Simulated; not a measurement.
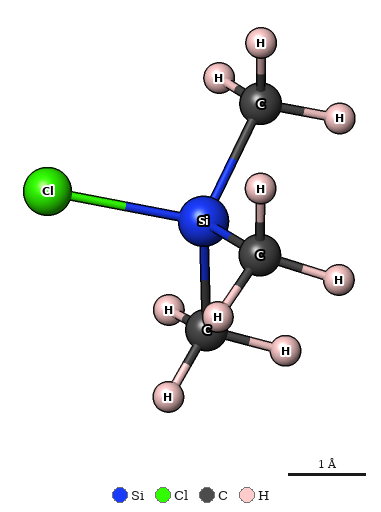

Starting structure of C3H9ClSi. The picture is a ball-and-stick view, seen from a free direction.



Computed with RKS PBE0-D4/def2-TZVP.

Input file:
```yaml
crystal:
  periodic: [false, false, false]
  atoms:
    - {symbol: Si, position_ang: [-0.745136, 0.741286, 0.356399]}
    - {symbol: Cl, position_ang: [1.126861, 1.660955, 0.055848]}
    - {symbol: C, position_ang: [-1.286478, 0.052087, -1.280187]}
    - {symbol: C, position_ang: [-1.865316, 2.103605, 0.955808]}
    - {symbol: C, position_ang: [-0.505475, -0.586192, 1.631963]}
    - {symbol: H, position_ang: [-0.638285, -0.777030, -1.572784]}
    - {symbol: H, position_ang: [-1.274929, 0.816598, -2.059900]}
    - {symbol: H, position_ang: [-2.306800, -0.334889, -1.197262]}
    - {symbol: H, position_ang: [-2.869704, 1.710390, 1.139150]}
    - {symbol: H, position_ang: [-1.494215, 2.535964, 1.887606]}
    - {symbol: H, position_ang: [-1.943018, 2.902949, 0.215615]}
    - {symbol: H, position_ang: [0.110131, -1.392143, 1.226188]}
    - {symbol: H, position_ang: [-1.475504, -1.012485, 1.905860]}
    - {symbol: H, position_ang: [-0.039501, -0.191832, 2.537441]}
basis:
  gaussian: {orbitals: def2-TZVP}
hamiltonian: {xc: pbe0, dispersion: d4}
relax: {f_tol: 0.005, max_steps: 200}
```

Run as
```bash
dft run in.yaml --threads 4 --pin off --events-out ev --progress --plain --max-ram 66560MiB --backend cuda --devices 0, --max-vram 37GiB
```

### Where does the relaxation end?

The energy falls by 1.61 kJ/mol in 5 geometry steps. The largest force component goes from 0.52 to 0.0018 eV/Å. H14 moves most after the best rigid fit: 0.10 Å. By element the largest moves are H 0.10 Å, Cl 0.07 Å, Si 0.02 Å, C 0.02 Å. Among the contacts that change: Si1–Cl2 2.107 → 2.080 Å, Si1–C3 1.856 → 1.862 Å. Among the angles between lasting bonds that change: Cl2–Si1–C4 105.1° → 107.3°.

Final geometry:

```xyz
14

Si   -0.7233    0.7512    0.3529
Cl    1.1506    1.5952    0.0351
C    -1.3006    0.0541   -1.2746
C    -1.8490    2.1081    0.9524
C    -0.5199   -0.5839    1.6351
H    -0.6091   -0.7084   -1.6400
H    -1.3719    0.8383   -2.0315
H    -2.2876   -0.4049   -1.1647
H    -2.8538    1.7162    1.1360
H    -1.4771    2.5414    1.8835
H    -1.9254    2.9079    0.2124
H     0.1775   -1.3514    1.2922
H    -1.4809   -1.0639    1.8421
H    -0.1368   -0.1708    2.5709
```

The end point in the same view:

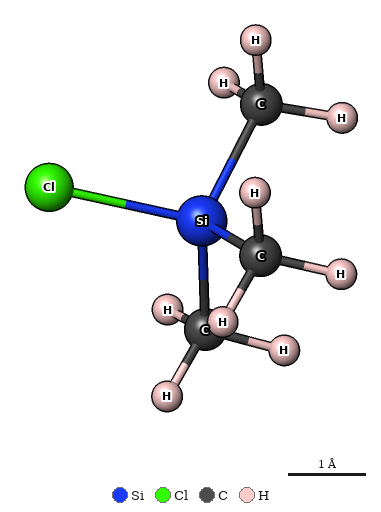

Timing: the PBE0-D4/def2-TZVP relaxation behind this (14 atoms in its input) took 24 s of wall time on one NVIDIA H100 GPU, with 4 threads of AMD EPYC 7R13. The host and GPU were shared, and the program was a development build.
